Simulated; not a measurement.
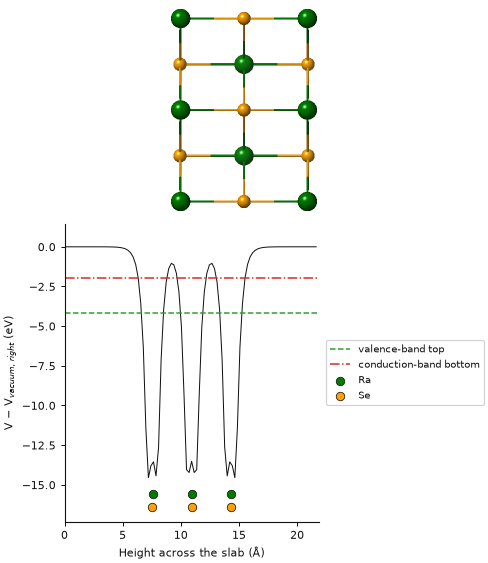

Plane-averaged electrostatic potential energy of an electron across the slab; circles at the bottom mark the heights of the atoms. The structure is drawn too.

System: a (100) slab cut from RaSe (Fm-3m), ended by RaSe planes, 6 atoms in the cell.

```
Ra Se
1.0
     4.84922    0.00000    0.00000
     0.00000    4.84922    0.00000
     0.00000    0.00000   21.85784
Ra Se
3 3
Direct
  0.00000 0.00000 0.34639
  0.50000 0.50000 0.50000
  0.00000 0.00000 0.65361
  0.50000 0.50000 0.34481
  0.00000 0.00000 0.50000
  0.50000 0.50000 0.65519
```

Method: DFT PBE, scalar-relativistic, plane waves, PAW, no spin polarisation, 6×6×1 k mesh, 600 eV cutoff, Gaussian smearing of 0.05 eV.

Q: What are the ionisation potential and the electron affinity of the slab?

A: From the vacuum level at the right face the ionisation potential is 4.16 eV and the electron affinity 1.95 eV; the left face gives the same. The slab's gap, their difference before rounding, is 2.21 eV. The two vacuum levels agree, so the slab has no net dipole along its normal.

Q: How thick are slab and vacuum?

A: The outermost atoms are 6.8 Å apart, which leaves 15.1 Å of vacuum in a cell 21.9 Å high.

Spin-orbit coupling is left out, which matters for Ra.

Time and hardware: the PBE single point behind this (6 atoms in its input) needed 3.7 min of wall time on 2 threads of Arm Neoverse V1, with a peak memory of 2.6 GiB. Command: `dft run input.yaml --threads 2 --pin off --max-ram 5632MiB --backend cpu --events-out ev --progress --plain --runs-dir out`. The host was shared, and the program was a development build.
